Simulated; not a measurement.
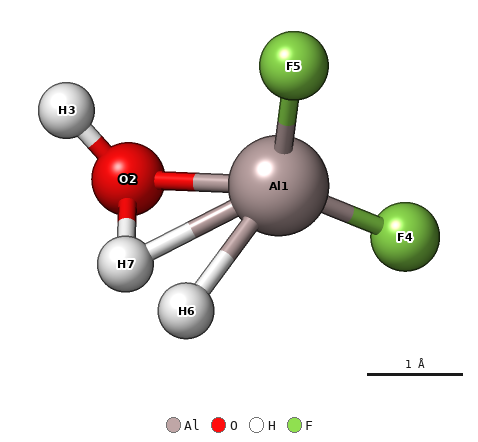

Figure 1. The starting structure (ball-and-stick view, seen at a tilt; atoms are numbered from 1 in the order of the input). Sticks mark near contacts. Bond lengths as drawn: Al–F 1.67 Å, Al–H 1.76 to 1.81 Å, Al–O 1.85 Å and H–O 0.98 to 1.26 Å.

# Molecular dynamics of AlH$_{3}$OF$_{2}$ (part 1 of 3)

AlH$_{3}$OF$_{2}$, computed with RKS BLYP/def2-SVP.

It belongs to a series of runs on one base structure; here: dynamics from the highest image of the converged band. Figures and captions count atoms from 1; the log counts them from 0 in places.

The input
```yaml
crystal:
  periodic: [false, false, false]
  atoms:
    - { symbol: Al, position_ang: [0.017158, 0.277566, 0.021045] }
    - { symbol: O, position_ang: [-0.014262, -0.010618, 1.849044] }
    - { symbol: H, position_ang: [-0.79895, -0.352233, 2.324826] }
    - { symbol: F, position_ang: [1.440534, -0.141828, -0.745634] }
    - { symbol: F, position_ang: [-1.450704, -0.037407, -0.719917] }
    - { symbol: H, position_ang: [0.073141, 1.890352, 0.728873] }
    - { symbol: H, position_ang: [-0.028415, 1.221467, 1.567663] }
basis:
  gaussian: { orbitals: def2-SVP }
hamiltonian:
  xc: blyp
md:
  timestep: 0.5
  n_steps: 200
  ensemble: nve
  temperature: 300.0
  initial_velocities: maxwell_boltzmann
  seed: 9190
```

Hardware: 1 thread of Arm Neoverse V2, 24 GiB of memory available, shared host.

Launched with:
```bash
dft run input.yaml --threads 1 --pin off --max-ram 2048MiB --backend cpu --events-out ev --progress --plain --runs-dir out
```

Output
```
Engine: dft, aarch64-unknown-linux-gnu
Functional definition: BLYP
  parameter beta = 0.0042
  parameter a = 0.04918
  parameter b = 0.132
  parameter c = 0.2533
  parameter d = 0.349
  exchange = b88_x(beta = beta)
  correlation = lyp_c(a = a, b = b, c = c, d = d)
806 factors; their error is unknown
mean field evaluation 1: about -14112.7357 eV, gradient 7.4e1 eV
mean field evaluation 2: about -14074.1765 eV, gradient 1.6e2 eV
mean field evaluation 4: about -14121.5032 eV, gradient 9.4e0 eV
mean field evaluation 8: about -14121.6628 eV, gradient 2.0e-1 eV
mean field evaluation 16: about -14121.6201 eV, gradient 4.2e-5 eV
mean field -14121.62006908 eV, -518.9599655608 hartree, gradient 4.2e-5 eV, S^2 0.000000; 0 other end points of the search recorded, 0 dependent functions left out
the calculation of the forces begins
reference -14121.62037945 eV, -518.9599769667 hartree; 21, 21 occupied and 54, 54 virtual orbitals, 806 factors
md step     0: t =     0.00 fs  T =   300.0 K  F+E_penalty+E_count = -14121.62006908 eV  E_kin = 0.193890 eV  conserved = -14121.42617908 eV  (26 SCF iters)
these checks for a lower state are left out or cut short: starts, cluster_reference, orbital_swaps, neighbouring_geometries, increment
806 factors; their error is unknown
mean field -14121.61961778 eV, -518.9599489758 hartree, gradient 6.6e-6 eV, S^2 0.000000; 0 other end points of the search recorded, 0 dependent functions left out
the calculation of the forces begins
reference -14121.61992828 eV, -518.9599603864 hartree; 21, 21 occupied and 54, 54 virtual orbitals, 806 factors
md step     1: t =     0.50 fs  T =   299.3 K  F+E_penalty+E_count = -14121.61961778 eV  E_kin = 0.193428 eV  conserved = -14121.42618976 eV  (30 SCF iters)
[... from here on the SCF iterations and repeated set-up lines of each step are left out, up to the last step ...]
md step     2: t =     1.00 fs  T =   297.2 K  F+E_penalty+E_count = -14121.61829596 eV  E_kin = 0.192103 eV  conserved = -14121.42619334 eV  (30 SCF iters)
md step     3: t =     1.50 fs  T =   293.9 K  F+E_penalty+E_count = -14121.61611586 eV  E_kin = 0.189927 eV  conserved = -14121.42618912 eV  (30 SCF iters)
md step     4: t =     2.00 fs  T =   289.4 K  F+E_penalty+E_count = -14121.61321313 eV  E_kin = 0.187035 eV  conserved = -14121.42617844 eV  (30 SCF iters)
md step     5: t =     2.50 fs  T =   284.2 K  F+E_penalty+E_count = -14121.60982655 eV  E_kin = 0.183664 eV  conserved = -14121.42616287 eV  (30 SCF iters)
md step     6: t =     3.00 fs  T =   278.7 K  F+E_penalty+E_count = -14121.60627016 eV  E_kin = 0.180126 eV  conserved = -14121.42614421 eV  (30 SCF iters)
md step     7: t =     3.50 fs  T =   273.5 K  F+E_penalty+E_count = -14121.60290311 eV  E_kin = 0.176780 eV  conserved = -14121.42612350 eV  (29 SCF iters)
md step     8: t =     4.00 fs  T =   269.2 K  F+E_penalty+E_count = -14121.60010461 eV  E_kin = 0.174002 eV  conserved = -14121.42610231 eV  (28 SCF iters)
md step     9: t =     4.50 fs  T =   266.4 K  F+E_penalty+E_count = -14121.59824841 eV  E_kin = 0.172166 eV  conserved = -14121.42608237 eV  (28 SCF iters)
md step    10: t =     5.00 fs  T =   265.5 K  F+E_penalty+E_count = -14121.59767411 eV  E_kin = 0.171608 eV  conserved = -14121.42606615 eV  (29 SCF iters)
md step    11: t =     5.50 fs  T =   267.0 K  F+E_penalty+E_count = -14121.59864942 eV  E_kin = 0.172593 eV  conserved = -14121.42605662 eV  (29 SCF iters)
md step    12: t =     6.00 fs  T =   271.2 K  F+E_penalty+E_count = -14121.60132550 eV  E_kin = 0.175269 eV  conserved = -14121.42605663 eV  (29 SCF iters)
md step    13: t =     6.50 fs  T =   277.9 K  F+E_penalty+E_count = -14121.60569614 eV  E_kin = 0.179628 eV  conserved = -14121.42606795 eV  (29 SCF iters)
md step    14: t =     7.00 fs  T =   287.0 K  F+E_penalty+E_count = -14121.61157721 eV  E_kin = 0.185488 eV  conserved = -14121.42608899 eV  (29 SCF iters)
md step    15: t =     7.50 fs  T =   297.9 K  F+E_penalty+E_count = -14121.61862826 eV  E_kin = 0.192512 eV  conserved = -14121.42611590 eV  (29 SCF iters)
md step    16: t =     8.00 fs  T =   309.9 K  F+E_penalty+E_count = -14121.62641863 eV  E_kin = 0.200277 eV  conserved = -14121.42614198 eV  (29 SCF iters)
md step    17: t =     8.50 fs  T =   322.4 K  F+E_penalty+E_count = -14121.63453290 eV  E_kin = 0.208373 eV  conserved = -14121.42615987 eV  (27 SCF iters)
md step    18: t =     9.00 fs  T =   335.0 K  F+E_penalty+E_count = -14121.64268687 eV  E_kin = 0.216523 eV  conserved = -14121.42616349 eV  (28 SCF iters)
md step    19: t =     9.50 fs  T =   347.6 K  F+E_penalty+E_count = -14121.65081979 eV  E_kin = 0.224669 eV  conserved = -14121.42615105 eV  (28 SCF iters)
md step    20: t =    10.00 fs  T =   360.5 K  F+E_penalty+E_count = -14121.65912759 eV  E_kin = 0.233003 eV  conserved = -14121.42612497 eV  (27 SCF iters)
md step    21: t =    10.50 fs  T =   374.3 K  F+E_penalty+E_count = -14121.66802325 eV  E_kin = 0.241931 eV  conserved = -14121.42609246 eV  (28 SCF iters)
md step    22: t =    11.00 fs  T =   389.8 K  F+E_penalty+E_count = -14121.67802375 eV  E_kin = 0.251960 eV  conserved = -14121.42606412 eV  (28 SCF iters)
md step    23: t =    11.50 fs  T =   407.8 K  F+E_penalty+E_count = -14121.68958503 eV  E_kin = 0.263533 eV  conserved = -14121.42605198 eV  (28 SCF iters)
md step    24: t =    12.00 fs  T =   428.4 K  F+E_penalty+E_count = -14121.70291881 eV  E_kin = 0.276852 eV  conserved = -14121.42606636 eV  (28 SCF iters)
md step    25: t =    12.50 fs  T =   451.4 K  F+E_penalty+E_count = -14121.71783777 eV  E_kin = 0.291725 eV  conserved = -14121.42611278 eV  (28 SCF iters)
md step    26: t =    13.00 fs  T =   475.8 K  F+E_penalty+E_count = -14121.73368415 eV  E_kin = 0.307497 eV  conserved = -14121.42618759 eV  (28 SCF iters)
md step    27: t =    13.50 fs  T =   500.0 K  F+E_penalty+E_count = -14121.74940628 eV  E_kin = 0.323133 eV  conserved = -14121.42627331 eV  (27 SCF iters)
md step    28: t =    14.00 fs  T =   522.2 K  F+E_penalty+E_count = -14121.76383868 eV  E_kin = 0.337500 eV  conserved = -14121.42633915 eV  (28 SCF iters)
md step    29: t =    14.50 fs  T =   541.3 K  F+E_penalty+E_count = -14121.77617481 eV  E_kin = 0.349825 eV  conserved = -14121.42634944 eV  (28 SCF iters)
md step    30: t =    15.00 fs  T =   557.3 K  F+E_penalty+E_count = -14121.78648610 eV  E_kin = 0.360202 eV  conserved = -14121.42628438 eV  (28 SCF iters)
md step    31: t =    15.50 fs  T =   572.2 K  F+E_penalty+E_count = -14121.79596691 eV  E_kin = 0.369801 eV  conserved = -14121.42616564 eV  (28 SCF iters)
md step    32: t =    16.00 fs  T =   588.7 K  F+E_penalty+E_count = -14121.80655071 eV  E_kin = 0.380490 eV  conserved = -14121.42606094 eV  (28 SCF iters)
md step    33: t =    16.50 fs  T =   609.3 K  F+E_penalty+E_count = -14121.81986842 eV  E_kin = 0.393821 eV  conserved = -14121.42604700 eV  (28 SCF iters)
md step    34: t =    17.00 fs  T =   634.3 K  F+E_penalty+E_count = -14121.83611740 eV  E_kin = 0.409968 eV  conserved = -14121.42614905 eV  (28 SCF iters)
md step    35: t =    17.50 fs  T =   661.3 K  F+E_penalty+E_count = -14121.85371354 eV  E_kin = 0.427399 eV  conserved = -14121.42631466 eV  (28 SCF iters)
md step    36: t =    18.00 fs  T =   686.4 K  F+E_penalty+E_count = -14121.87009496 eV  E_kin = 0.443644 eV  conserved = -14121.42645078 eV  (28 SCF iters)
md step    37: t =    18.50 fs  T =   706.5 K  F+E_penalty+E_count = -14121.88312891 eV  E_kin = 0.456639 eV  conserved = -14121.42648957 eV  (27 SCF iters)
md step    38: t =    19.00 fs  T =   720.6 K  F+E_penalty+E_count = -14121.89216368 eV  E_kin = 0.465741 eV  conserved = -14121.42642314 eV  (28 SCF iters)
md step    39: t =    19.50 fs  T =   730.1 K  F+E_penalty+E_count = -14121.89818355 eV  E_kin = 0.471890 eV  conserved = -14121.42629368 eV  (28 SCF iters)
md step    40: t =    20.00 fs  T =   738.1 K  F+E_penalty+E_count = -14121.90317879 eV  E_kin = 0.477016 eV  conserved = -14121.42616320 eV  (28 SCF iters)
md step    41: t =    20.50 fs  T =   747.5 K  F+E_penalty+E_count = -14121.90917836 eV  E_kin = 0.483091 eV  conserved = -14121.42608727 eV  (28 SCF iters)
md step    42: t =    21.00 fs  T =   760.1 K  F+E_penalty+E_count = -14121.91736594 eV  E_kin = 0.491266 eV  conserved = -14121.42609956 eV  (28 SCF iters)
md step    43: t =    21.50 fs  T =   775.7 K  F+E_penalty+E_count = -14121.92754663 eV  E_kin = 0.501344 eV  conserved = -14121.42620255 eV  (28 SCF iters)
md step    44: t =    22.00 fs  T =   791.8 K  F+E_penalty+E_count = -14121.93812269 eV  E_kin = 0.511761 eV  conserved = -14121.42636151 eV  (28 SCF iters)
md step    45: t =    22.50 fs  T =   804.8 K  F+E_penalty+E_count = -14121.94666839 eV  E_kin = 0.520163 eV  conserved = -14121.42650550 eV  (28 SCF iters)
md step    46: t =    23.00 fs  T =   811.6 K  F+E_penalty+E_count = -14121.95105726 eV  E_kin = 0.524510 eV  conserved = -14121.42654763 eV  (28 SCF iters)
md step    47: t =    23.50 fs  T =   811.3 K  F+E_penalty+E_count = -14121.95077480 eV  E_kin = 0.524337 eV  conserved = -14121.42643742 eV  (28 SCF iters)
md step    48: t =    24.00 fs  T =   806.7 K  F+E_penalty+E_count = -14121.94761637 eV  E_kin = 0.521397 eV  conserved = -14121.42621956 eV  (27 SCF iters)
md step    49: t =    24.50 fs  T =   802.9 K  F+E_penalty+E_count = -14121.94492974 eV  E_kin = 0.518892 eV  conserved = -14121.42603729 eV  (28 SCF iters)
md step    50: t =    25.00 fs  T =   803.7 K  F+E_penalty+E_count = -14121.94545865 eV  E_kin = 0.519430 eV  conserved = -14121.42602886 eV  (28 SCF iters)
md step    51: t =    25.50 fs  T =   809.4 K  F+E_penalty+E_count = -14121.94931608 eV  E_kin = 0.523115 eV  conserved = -14121.42620125 eV  (27 SCF iters)
md step    52: t =    26.00 fs  T =   816.1 K  F+E_penalty+E_count = -14121.95389803 eV  E_kin = 0.527477 eV  conserved = -14121.42642122 eV  (27 SCF iters)
md step    53: t =    26.50 fs  T =   819.0 K  F+E_penalty+E_count = -14121.95585387 eV  E_kin = 0.529318 eV  conserved = -14121.42653611 eV  (28 SCF iters)
md step    54: t =    27.00 fs  T =   815.2 K  F+E_penalty+E_count = -14121.95338045 eV  E_kin = 0.526892 eV  conserved = -14121.42648805 eV  (28 SCF iters)
md step    55: t =    27.50 fs  T =   805.9 K  F+E_penalty+E_count = -14121.94716527 eV  E_kin = 0.520842 eV  conserved = -14121.42632317 eV  (28 SCF iters)
md step    56: t =    28.00 fs  T =   794.7 K  F+E_penalty+E_count = -14121.93974275 eV  E_kin = 0.513608 eV  conserved = -14121.42613498 eV  (28 SCF iters)
md step    57: t =    28.50 fs  T =   786.1 K  F+E_penalty+E_count = -14121.93405713 eV  E_kin = 0.508048 eV  conserved = -14121.42600947 eV  (26 SCF iters)
md step    58: t =    29.00 fs  T =   783.1 K  F+E_penalty+E_count = -14121.93209197 eV  E_kin = 0.506095 eV  conserved = -14121.42599669 eV  (26 SCF iters)
md step    59: t =    29.50 fs  T =   785.9 K  F+E_penalty+E_count = -14121.93405617 eV  E_kin = 0.507955 eV  conserved = -14121.42610117 eV  (27 SCF iters)
md step    60: t =    30.00 fs  T =   792.3 K  F+E_penalty+E_count = -14121.93831378 eV  E_kin = 0.512034 eV  conserved = -14121.42627929 eV  (27 SCF iters)
md step    61: t =    30.50 fs  T =   797.9 K  F+E_penalty+E_count = -14121.94209872 eV  E_kin = 0.515654 eV  conserved = -14121.42644460 eV  (28 SCF iters)
md step    62: t =    31.00 fs  T =   799.0 K  F+E_penalty+E_count = -14121.94289168 eV  E_kin = 0.516396 eV  conserved = -14121.42649538 eV  (27 SCF iters)
md step    63: t =    31.50 fs  T =   794.7 K  F+E_penalty+E_count = -14121.93997566 eV  E_kin = 0.513600 eV  conserved = -14121.42637596 eV  (28 SCF iters)
md step    64: t =    32.00 fs  T =   787.7 K  F+E_penalty+E_count = -14121.93521729 eV  E_kin = 0.509074 eV  conserved = -14121.42614298 eV  (28 SCF iters)
md step    65: t =    32.50 fs  T =   783.2 K  F+E_penalty+E_count = -14121.93213509 eV  E_kin = 0.506175 eV  conserved = -14121.42596049 eV  (27 SCF iters)
md step    66: t =    33.00 fs  T =   785.2 K  F+E_penalty+E_count = -14121.93344500 eV  E_kin = 0.507471 eV  conserved = -14121.42597350 eV  (28 SCF iters)
md step    67: t =    33.50 fs  T =   793.4 K  F+E_penalty+E_count = -14121.93893782 eV  E_kin = 0.512767 eV  conserved = -14121.42617103 eV  (27 SCF iters)
md step    68: t =    34.00 fs  T =   803.4 K  F+E_penalty+E_count = -14121.94563964 eV  E_kin = 0.519242 eV  conserved = -14121.42639804 eV  (28 SCF iters)
md step    69: t =    34.50 fs  T =   810.1 K  F+E_penalty+E_count = -14121.95009151 eV  E_kin = 0.523592 eV  conserved = -14121.42649979 eV  (27 SCF iters)
md step    70: t =    35.00 fs  T =   811.1 K  F+E_penalty+E_count = -14121.95068061 eV  E_kin = 0.524246 eV  conserved = -14121.42643438 eV  (28 SCF iters)
md step    71: t =    35.50 fs  T =   807.8 K  F+E_penalty+E_count = -14121.94835291 eV  E_kin = 0.522088 eV  conserved = -14121.42626451 eV  (28 SCF iters)
md step    72: t =    36.00 fs  T =   804.0 K  F+E_penalty+E_count = -14121.94571512 eV  E_kin = 0.519625 eV  conserved = -14121.42608997 eV  (27 SCF iters)
md step    73: t =    36.50 fs  T =   803.8 K  F+E_penalty+E_count = -14121.94549237 eV  E_kin = 0.519500 eV  conserved = -14121.42599279 eV  (28 SCF iters)
md step    74: t =    37.00 fs  T =   809.5 K  F+E_penalty+E_count = -14121.94921429 eV  E_kin = 0.523201 eV  conserved = -14121.42601331 eV  (27 SCF iters)
md step    75: t =    37.50 fs  T =   820.7 K  F+E_penalty+E_count = -14121.95655571 eV  E_kin = 0.530411 eV  conserved = -14121.42614425 eV  (27 SCF iters)
md step    76: t =    38.00 fs  T =   834.2 K  F+E_penalty+E_count = -14121.96546121 eV  E_kin = 0.539131 eV  conserved = -14121.42632979 eV  (26 SCF iters)
md step    77: t =    38.50 fs  T =   845.7 K  F+E_penalty+E_count = -14121.97305437 eV  E_kin = 0.546579 eV  conserved = -14121.42647514 eV  (27 SCF iters)
md step    78: t =    39.00 fs  T =   852.0 K  F+E_penalty+E_count = -14121.97713738 eV  E_kin = 0.550655 eV  conserved = -14121.42648239 eV  (27 SCF iters)
md step    79: t =    39.50 fs  T =   853.1 K  F+E_penalty+E_count = -14121.97766784 eV  E_kin = 0.551348 eV  conserved = -14121.42631969 eV  (27 SCF iters)
md step    80: t =    40.00 fs  T =   852.7 K  F+E_penalty+E_count = -14121.97715992 eV  E_kin = 0.551079 eV  conserved = -14121.42608079 eV  (27 SCF iters)
md step    81: t =    40.50 fs  T =   856.1 K  F+E_penalty+E_count = -14121.97921516 eV  E_kin = 0.553271 eV  conserved = -14121.42594421 eV  (27 SCF iters)
md step    82: t =    41.00 fs  T =   866.2 K  F+E_penalty+E_count = -14121.98586457 eV  E_kin = 0.559841 eV  conserved = -14121.42602381 eV  (27 SCF iters)
md step    83: t =    41.50 fs  T =   881.4 K  F+E_penalty+E_count = -14121.99590974 eV  E_kin = 0.569654 eV  conserved = -14121.42625552 eV  (26 SCF iters)
md step    84: t =    42.00 fs  T =   896.5 K  F+E_penalty+E_count = -14122.00585532 eV  E_kin = 0.579393 eV  conserved = -14121.42646217 eV  (27 SCF iters)
md step    85: t =    42.50 fs  T =   906.7 K  F+E_penalty+E_count = -14122.01252587 eV  E_kin = 0.586013 eV  conserved = -14121.42651297 eV  (26 SCF iters)
md step    86: t =    43.00 fs  T =   910.8 K  F+E_penalty+E_count = -14122.01506687 eV  E_kin = 0.588662 eV  conserved = -14121.42640534 eV  (26 SCF iters)
md step    87: t =    43.50 fs  T =   911.1 K  F+E_penalty+E_count = -14122.01507342 eV  E_kin = 0.588847 eV  conserved = -14121.42622609 eV  (27 SCF iters)
md step    88: t =    44.00 fs  T =   911.7 K  F+E_penalty+E_count = -14122.01530897 eV  E_kin = 0.589232 eV  conserved = -14121.42607745 eV  (27 SCF iters)
md step    89: t =    44.50 fs  T =   916.1 K  F+E_penalty+E_count = -14122.01810946 eV  E_kin = 0.592080 eV  conserved = -14121.42602941 eV  (27 SCF iters)
```

The BLYP/def2-SVP dynamics run behind this (7 atoms in its input) took 5.6 min (wall time) on one thread of Arm Neoverse V2. The machine was shared, so the time is rough. The program was a development build.
